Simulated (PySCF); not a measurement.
**C₅H₁₁Se (SMILES CC[CH]CC[SeH]) (doublet): density, localisation and related maps**

The calculation's input:

```
{"job": {"kind": "epr", "basis": "pcH-1"}, "charge": 0, "multiplicity": 2}
C     -1.965233     0.438050     0.578824
C     -1.513645    -0.357507    -0.644230
C     -0.247017    -1.109102    -0.470665
C      0.878075    -0.641556     0.358370
C      1.723326     0.341361    -0.468983
Se     3.304338     1.026050     0.510100
H     -2.940063     0.881864     0.391871
H     -2.046634    -0.212019     1.446825
H     -1.269571     1.241551     0.806871
H     -2.299107    -1.066482    -0.925762
H     -1.422331     0.339070    -1.494593
H     -0.049149    -1.899249    -1.177722
H      0.532157    -0.133102     1.260616
H      1.514595    -1.478686     0.654555
H      1.134550     1.205386    -0.779140
H      2.132108    -0.145404    -1.355899
H      2.526602     1.581804     1.597974
```

Run with:

```sh
OMP_NUM_THREADS=1 python probes_run.py task.json out
```

Geometry: GFN2-xTB.

Computed with PySCF, UKS B3LYP, def2-TZVP-core on Se, pcH-1 on C H, non-relativistic, mean-field spin-orbit, GIAO.

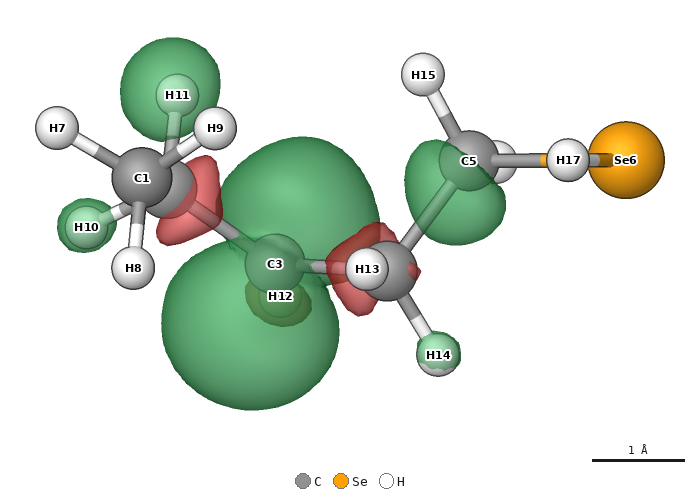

Figure 1. Isosurfaces of the spin density (α minus β) at +0.02 (green) and −0.02 e/Å³ (red), seen from one side.

Describe the spin distribution.

Answer. The unpaired spin (1 electron) lies mostly on C3 (about 0.7), in electrons by Hirshfeld's partition.

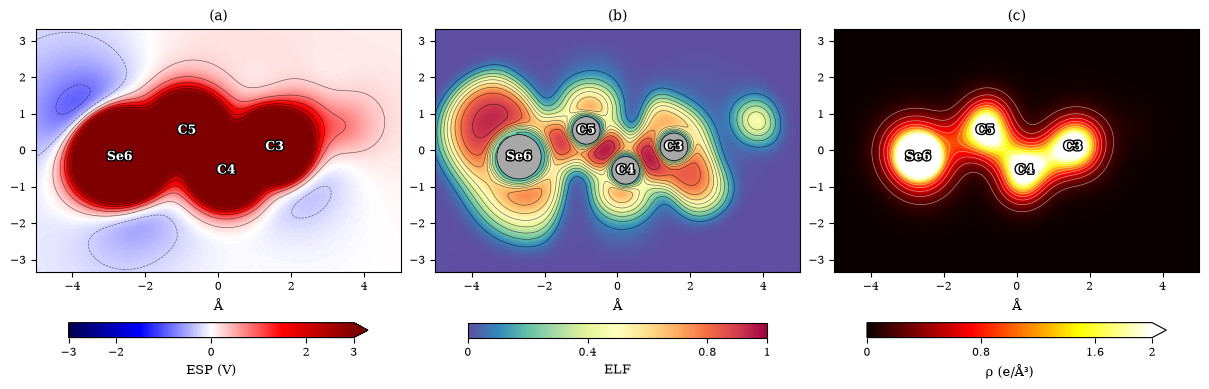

Figure 2. (a) electrostatic potential; (b) electron localisation function; (c) electron density on the plane of atoms C3, C4 and C5. Grey discs cover the atomic cores in the ELF map.

What do the fields say about this system?

Answer. Atoms in the plane: C and Se. C–C (1.47 Å): the density is about 1.8 e/Å³ at the midpoint; the ELF peaks at about 0.95 between the atoms, as expected for localised, covalent bonding. C–Se (1.98 Å): ρ at the midpoint is about 0.96 e/Å³; the ELF peaks at about 0.90 between the atoms; a shared electron pair. C–C (1.54 Å): the density is about 1.6 e/Å³ at the midpoint; the ELF peaks at about 0.95 between the atoms; a covalent bond. The ELF also peaks beside Se6, away from the bonds: non-bonding electrons, paired or unpaired. Outside the dense part of the molecule the potential is most negative (−0.9 V) near Se6.

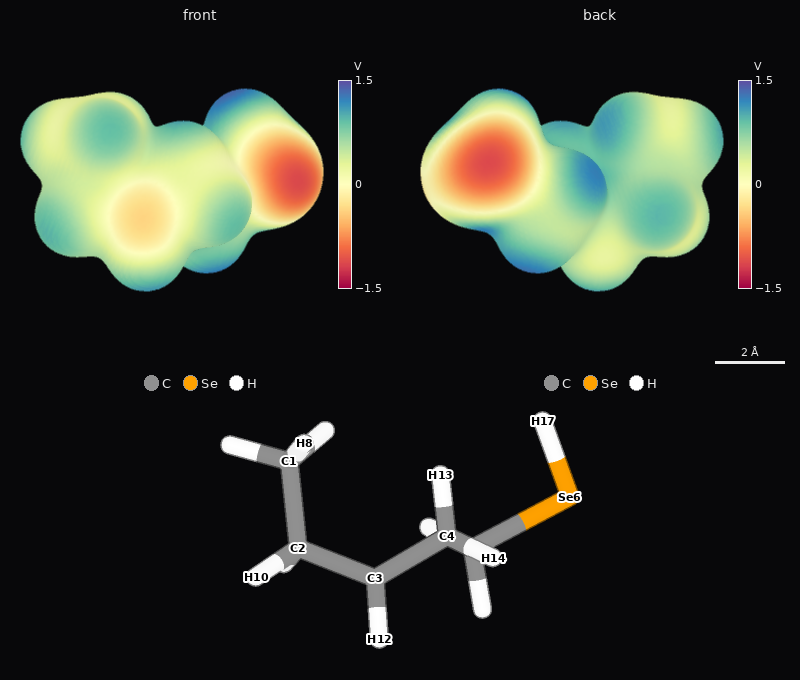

Figure 3. The electrostatic potential painted on the density surface at 0.004 e/bohr³, seen from the front and from behind; the colour scale runs from red (negative) to blue (positive). The bare structure is drawn below in the same view.

Which sites attract a positive test charge, and which a negative one?

Answer. A positive charge is drawn to the negative regions and a negative charge to the positive ones. The most negative region (about −1.1 V) lies over Se6, the most positive (about +1.3 V) over H16 and H17.

The PySCF run behind this (17 atoms in its input) took 3.2 min (wall time) on one thread of Arm Neoverse V1, with a peak memory of 1.3 GiB. The host was shared with other jobs, which can slow a run.
